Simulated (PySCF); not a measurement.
C₄H₁₁B₂ClO: geometry relaxation

System: C₄H₁₁B₂ClO.
Method: PBE0-D3(BJ)/ma-def2-SVP geometry optimisation, gas phase (PySCF 2.14.0).

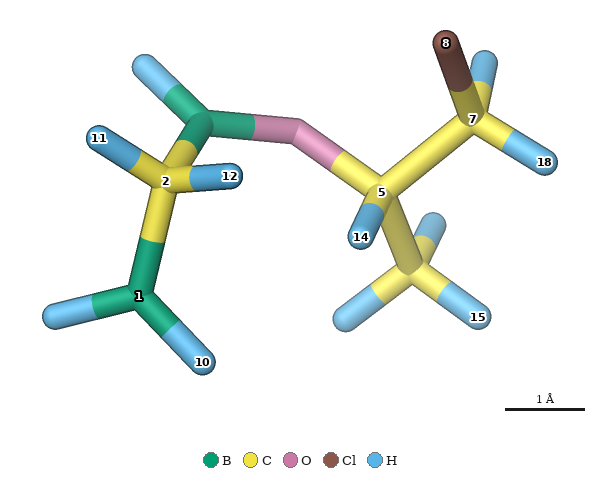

The structure as given in the input (stick view, seen at a tilt; atoms are numbered from 1 in the order of the input).

### Results in brief

| quantity | value |
| --- | --- |
| outcome | converged |
| total energy | −743.374650 hartree |
| dipole moment | 2.31 D |
| point group | C1 |
| hardware | 1 CPU thread, shared host |
| wall time | 1.8 min |
| peak memory | 0.88 GiB |

### Input file
```
{"job": {"xc": "PBE0", "basis": "ma-def2-SVP", "d3": "d3bj", "grid": 1, "kind": "geom"}, "charge": 0, "multiplicity": 1}
B      2.498675    -0.629880    -0.637857
C      2.105981     0.522189     0.331564
B      0.986518    -0.064972     1.325385
O     -0.296371    -0.229325     1.031720
C     -0.942892     0.067346    -0.186955
C     -1.600579    -1.206533    -0.716945
C     -1.997762     1.142564     0.074486
Cl    -1.224410     2.703629     0.444158
H      3.315360    -1.408950    -0.326967
H      1.950158    -0.765467    -1.666011
H      2.942458     0.856273     0.941406
H      1.692680     1.387152    -0.187791
H      1.264431    -0.404159     2.414394
H     -0.220238     0.437969    -0.924429
H     -2.106415    -1.008817    -1.657751
H     -0.837024    -1.963625    -0.875636
H     -2.318851    -1.584315     0.006077
H     -2.627466     1.294390    -0.801082
H     -2.603862     0.873033     0.939218
```

The first line tells a small driver script what to run in PySCF; the rest is the geometry in Å.

Launch command:
```bash
OMP_NUM_THREADS=1 python <driver script> task.json out
```

### What the program printed
```
step   0  E = -743.37027351  max force = 0.021464
step   1  E = -743.37452173  max force = 0.003448
step   2  E = -743.37462042  max force = 0.000679
step   3  E = -743.37462548  max force = 0.001074
step   4  E = -743.37464437  max force = 0.000266
step   5  E = -743.37465043  max force = 0.000115
optimisation converged
```

### Trajectory as extended XYZ (Å, eV, eV/Å), 6 frames, from step=0 to step=5
```
19
Properties=species:S:1:pos:R:3:forces:R:3 step=0 energy=-20228.13547
B     2.4987   -0.6299   -0.6379   -0.2580   0.9951   0.8137
C     2.1060    0.5222    0.3316   -0.3708  -0.5085  -0.1356
B     0.9865   -0.0650    1.3254    1.1037   0.5412  -0.6114
O    -0.2964   -0.2293    1.0317   -1.0718  -0.0973  -0.3792
C    -0.9429    0.0673   -0.1870   -0.5930  -0.2011   0.0515
C    -1.6006   -1.2065   -0.7169    0.4037   0.6495   0.3263
C    -1.9978    1.1426    0.0745    0.7450  -0.2155  -0.0675
Cl   -1.2244    2.7036    0.4442    0.0241   0.2386   0.0704
H     3.3154   -1.4089   -0.3270    0.7006  -0.7111   0.2346
H     1.9502   -0.7655   -1.6660   -0.4964  -0.1422  -0.8604
H     2.9425    0.8563    0.9414    0.3295  -0.0546   0.3817
H     1.6927    1.3872   -0.1878   -0.3226   0.2616  -0.2767
H     1.2644   -0.4042    2.4144    0.3427  -0.2759   0.8572
H    -0.2202    0.4380   -0.9244    0.1263   0.1133  -0.1263
H    -2.1064   -1.0088   -1.6578   -0.2043   0.0351  -0.4145
H    -0.8370   -1.9636   -0.8756    0.2568  -0.3326  -0.1079
H    -2.3188   -1.5843    0.0061   -0.3192  -0.1963   0.2834
H    -2.6275    1.2944   -0.8011   -0.1832   0.0102  -0.2289
H    -2.6039    0.8730    0.9392   -0.2132  -0.1094   0.1896
19
Properties=species:S:1:pos:R:3:forces:R:3 step=1 energy=-20228.25107
B     2.4509   -0.6459   -0.6165    0.0374  -0.0950  -0.0913
C     2.0720    0.5222    0.3180    0.0830   0.1754   0.0157
B     1.0066   -0.0506    1.3418   -0.1773  -0.0808   0.0017
O    -0.3045   -0.2316    1.0485    0.1626   0.0051   0.0683
C    -0.9319    0.0634   -0.1815    0.1115   0.0974  -0.0036
C    -1.6140   -1.1898   -0.6929   -0.0501  -0.0733  -0.0583
C    -1.9313    1.1799    0.0414   -0.1516  -0.0149   0.0414
Cl   -1.1436    2.7276    0.4729    0.0100  -0.0408  -0.0175
H     3.2927   -1.4601   -0.3023   -0.0355   0.0376   0.0055
H     1.8705   -0.8185   -1.6709    0.0075   0.0073   0.0653
H     2.9270    0.8562    0.9277   -0.0250  -0.0392  -0.0130
H     1.6240    1.3746   -0.2210   -0.0210  -0.0555   0.0191
H     1.3233   -0.4028    2.4575   -0.0072   0.0283  -0.0558
H    -0.1849    0.4020   -0.9217   -0.0258  -0.0301   0.0170
H    -2.1268   -0.9984   -1.6484    0.0228  -0.0063   0.0327
H    -0.8667   -1.9802   -0.8589   -0.0254   0.0272   0.0051
H    -2.3497   -1.5629    0.0370    0.0176   0.0270  -0.0153
H    -2.5234    1.3603   -0.8671    0.0428   0.0040   0.0292
H    -2.6070    0.9213    0.8708    0.0237   0.0267  -0.0462
19
Properties=species:S:1:pos:R:3:forces:R:3 step=2 energy=-20228.25375
B     2.4651   -0.6271   -0.6148   -0.0058  -0.0123  -0.0150
C     2.0729    0.5395    0.3192    0.0230  -0.0052  -0.0235
B     1.0106   -0.0703    1.3296   -0.0197   0.0349   0.0317
O    -0.2965   -0.2574    1.0382    0.0159  -0.0117  -0.0021
C    -0.9321    0.0555   -0.1837   -0.0009   0.0001  -0.0023
C    -1.6261   -1.1893   -0.7063    0.0053  -0.0153   0.0019
C    -1.9307    1.1707    0.0562    0.0029   0.0042  -0.0007
Cl   -1.1298    2.7062    0.5047   -0.0026   0.0005   0.0014
H     3.3112   -1.4328   -0.2958   -0.0076   0.0176  -0.0023
H     1.8793   -0.8082   -1.6627    0.0051  -0.0039   0.0200
H     2.9184    0.8773    0.9372   -0.0039  -0.0042   0.0091
H     1.6082    1.3838   -0.2150   -0.0115  -0.0118   0.0036
H     1.3340   -0.4310    2.4392   -0.0005  -0.0079  -0.0266
H    -0.1903    0.3971   -0.9257    0.0014   0.0002   0.0012
H    -2.1323   -0.9873   -1.6618    0.0034   0.0056   0.0059
H    -0.8867   -1.9858   -0.8733   -0.0066   0.0039   0.0009
H    -2.3676   -1.5564    0.0196    0.0015   0.0048  -0.0065
H    -2.5161    1.3668   -0.8518    0.0049   0.0019   0.0029
H    -2.6087    0.9079    0.8799   -0.0042  -0.0017   0.0004
19
Properties=species:S:1:pos:R:3:forces:R:3 step=3 energy=-20228.25389
B     2.4470   -0.6824   -0.6129    0.0142   0.0404  -0.0101
C     2.0839    0.5132    0.2957   -0.0322  -0.0277   0.0287
B     1.0174   -0.0596    1.3255    0.0552  -0.0285  -0.0310
O    -0.2917   -0.2367    1.0428   -0.0474   0.0106  -0.0082
C    -0.9307    0.0773   -0.1770   -0.0242  -0.0264   0.0002
C    -1.6264   -1.1662   -0.7019    0.0127   0.0155   0.0180
C    -1.9300    1.1914    0.0669    0.0424   0.0097  -0.0052
Cl   -1.1274    2.7216    0.5301   -0.0030   0.0052   0.0020
H     3.2910   -1.4859   -0.2875   -0.0016  -0.0088   0.0062
H     1.8454   -0.8797   -1.6472   -0.0140  -0.0160  -0.0003
H     2.9374    0.8497    0.9026    0.0084   0.0132   0.0014
H     1.6243    1.3508   -0.2522    0.0057   0.0119  -0.0097
H     1.3458   -0.4184    2.4326    0.0002   0.0085   0.0145
H    -0.1911    0.4200   -0.9203    0.0053   0.0073  -0.0022
H    -2.1291   -0.9608   -1.6582   -0.0038   0.0025  -0.0062
H    -0.8894   -1.9644   -0.8676    0.0046  -0.0064  -0.0027
H    -2.3713   -1.5306    0.0212   -0.0056  -0.0046   0.0019
H    -2.5086    1.3958   -0.8431   -0.0092   0.0005  -0.0081
H    -2.6131    0.9244    0.8844   -0.0077  -0.0067   0.0108
19
Properties=species:S:1:pos:R:3:forces:R:3 step=4 energy=-20228.25440
B     2.4526   -0.6692   -0.6174   -0.0011   0.0106   0.0081
C     2.0795    0.5180    0.2978   -0.0060  -0.0099   0.0031
B     1.0182   -0.0708    1.3224    0.0134  -0.0033  -0.0112
O    -0.2913   -0.2505    1.0399   -0.0137   0.0007  -0.0017
C    -0.9309    0.0696   -0.1779   -0.0058   0.0033   0.0044
C    -1.6372   -1.1678   -0.7016    0.0068   0.0054   0.0023
C    -1.9196    1.1923    0.0694    0.0037  -0.0069  -0.0040
Cl   -1.1064    2.7165    0.5328    0.0018   0.0013   0.0010
H     3.3006   -1.4693   -0.2936    0.0064  -0.0032  -0.0018
H     1.8493   -0.8703   -1.6501   -0.0061  -0.0054  -0.0051
H     2.9298    0.8587    0.9073    0.0025   0.0058  -0.0016
H     1.6140    1.3552   -0.2460    0.0032   0.0037  -0.0003
H     1.3481   -0.4331    2.4280    0.0022  -0.0009   0.0089
H    -0.1902    0.4077   -0.9225    0.0016  -0.0009  -0.0015
H    -2.1405   -0.9579   -1.6567   -0.0024   0.0013  -0.0024
H    -0.9061   -1.9711   -0.8699    0.0009  -0.0037  -0.0015
H    -2.3832   -1.5279    0.0226   -0.0032  -0.0006   0.0029
H    -2.4993    1.4014   -0.8391   -0.0041   0.0018  -0.0016
H    -2.6034    0.9287    0.8881   -0.0001   0.0009   0.0019
19
Properties=species:S:1:pos:R:3:forces:R:3 step=5 energy=-20228.25457
B     2.4518   -0.6781   -0.6215    0.0007  -0.0014   0.0008
C     2.0812    0.5111    0.2917    0.0021   0.0006  -0.0007
B     1.0215   -0.0763    1.3183   -0.0059   0.0031   0.0032
O    -0.2897   -0.2521    1.0394    0.0037   0.0006   0.0019
C    -0.9316    0.0719   -0.1761    0.0021   0.0047   0.0014
C    -1.6463   -1.1612   -0.6980    0.0011  -0.0022  -0.0030
C    -1.9131    1.1999    0.0749   -0.0059  -0.0028  -0.0020
Cl   -1.0903    2.7196    0.5363    0.0016  -0.0007  -0.0004
H     3.3036   -1.4755   -0.3000    0.0032   0.0005  -0.0024
H     1.8422   -0.8854   -1.6496   -0.0025  -0.0005  -0.0001
H     2.9326    0.8540    0.8986   -0.0005  -0.0002  -0.0024
H     1.6149    1.3474   -0.2532    0.0005  -0.0011   0.0009
H     1.3532   -0.4391    2.4236    0.0009  -0.0023   0.0000
H    -0.1914    0.4060   -0.9231   -0.0008  -0.0014  -0.0001
H    -2.1510   -0.9481   -1.6518   -0.0009   0.0003   0.0008
H    -0.9203   -1.9688   -0.8685   -0.0013  -0.0003  -0.0002
H    -2.3927   -1.5174    0.0279    0.0002   0.0012   0.0011
H    -2.4952    1.4127   -0.8315   -0.0002   0.0004   0.0013
H    -2.5956    0.9397    0.8959    0.0019   0.0015  -0.0002
```

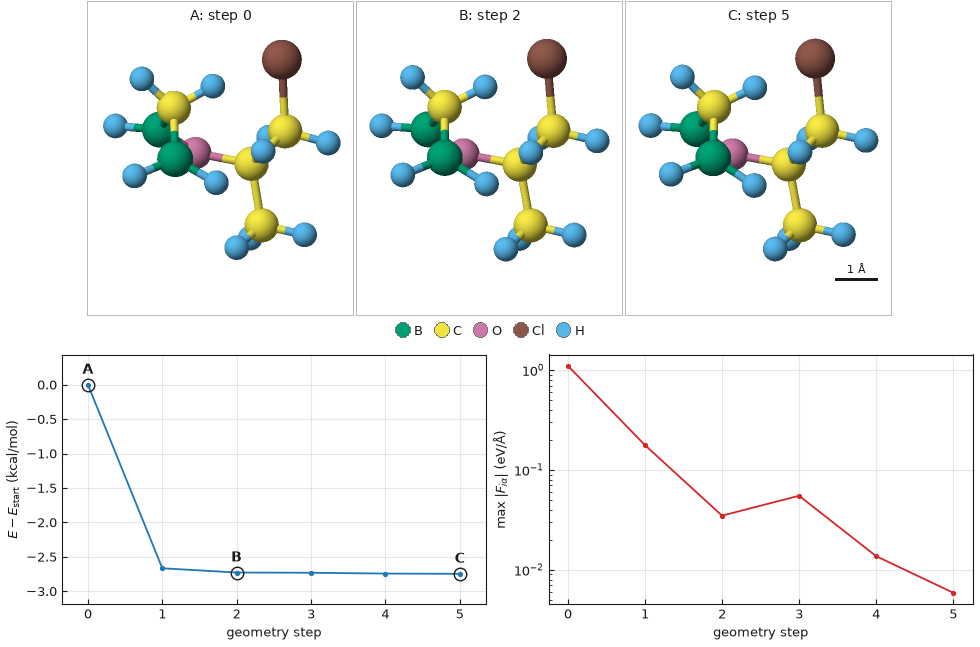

Frames of the relaxation (ball-and-stick view, seen at a tilt) above the curves, on which the letters mark them (steps are counted from 0).

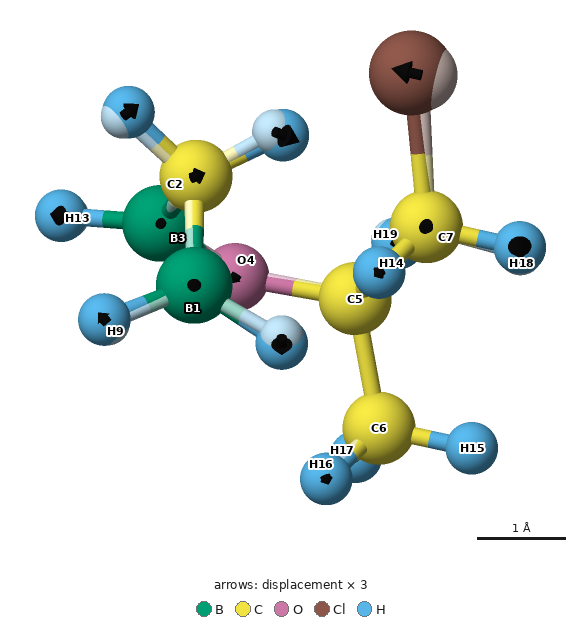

Start (faint) and end (solid) with the displacements as black arrows, magnified 3 times (ball-and-stick view, seen at a tilt). The two geometries are laid on each other by the best rigid fit. The largest moves after the best rigid fit, 0.12 Å, are those of Cl8, H12 and H18. By element the largest moves are H 0.12 Å, Cl 0.12 Å, C 0.06 Å, B 0.04 Å, O 0.04 Å. Distances before and after: B1–H10 1.173 → 1.213 Å, B3–O4 1.326 → 1.352 Å, C2–B3 1.608 → 1.588 Å, C2–H11 1.088 → 1.100 Å. Among the angles that change: H11–C2–H12 108.4° → 111.3°. After 5 geometry steps the energy has fallen by 2.75 kcal/mol. The largest force component goes from 1.1 to 0.0059 eV/Å. (Atoms are counted from 1 in the order of the input.)

Hardware: one thread of Arm Neoverse V1. The machine was shared with other jobs.
